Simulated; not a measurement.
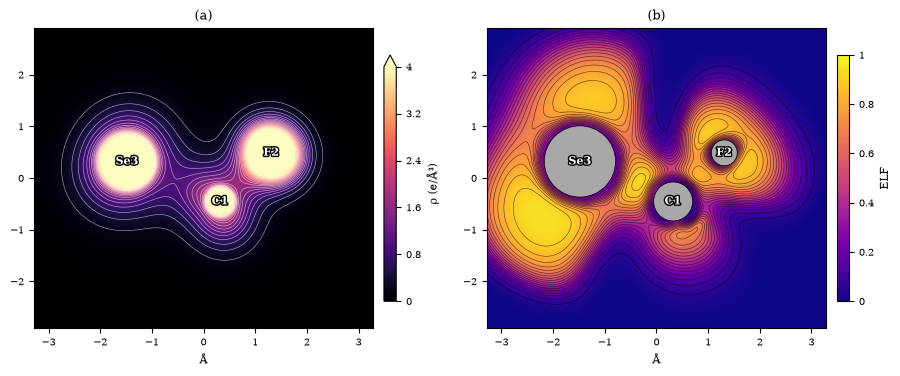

Figure. CH₃FSe (SMILES FC[SeH]). (a) total electron density; (b) ELF on the plane of atoms F2, C1 and Se3. Grey discs cover the atomic cores in the ELF map.

Geometry: B3LYP-D3(BJ)/def2-SVP.

All numbers below come from isolated molecule in a Gaussian basis; Kohn-Sham density functional theory, functional PBE0.

```tsv
atom	x (Å)	y (Å)	z (Å)
C	-2.6887	0.4590	1.0805
F	-3.5980	1.4497	1.3218
Se	-2.1540	0.3417	-0.8048
H	-1.7581	0.6623	1.6339
H	-3.1081	-0.5080	1.3952
H	-3.4143	-0.2878	-1.2453
```

### Describe what can be read from this map.

Atoms in the plane: C, F and Se.
C–F (1.37 Å): ρ is about 2.2 e/Å³ halfway, with its minimum of 1.7 e/Å³ about 0.5 Å from C; the ELF peaks at about 0.85 between the atoms; a shared but strongly polarised pair.
C–Se (1.96 Å): the density is about 1 e/Å³ at the midpoint; the ELF peaks at about 0.90 between the atoms: a covalent bond.
The ELF also peaks beside Se3 and F2, away from the bonds: lone-pair regions.

Run time: the run behind this (6 atoms in its input) needed 11 s of wall time on one thread of Intel Xeon at 2.5 GHz (Skylake/Cascade Lake). The host was shared with other jobs. The program was a development build.
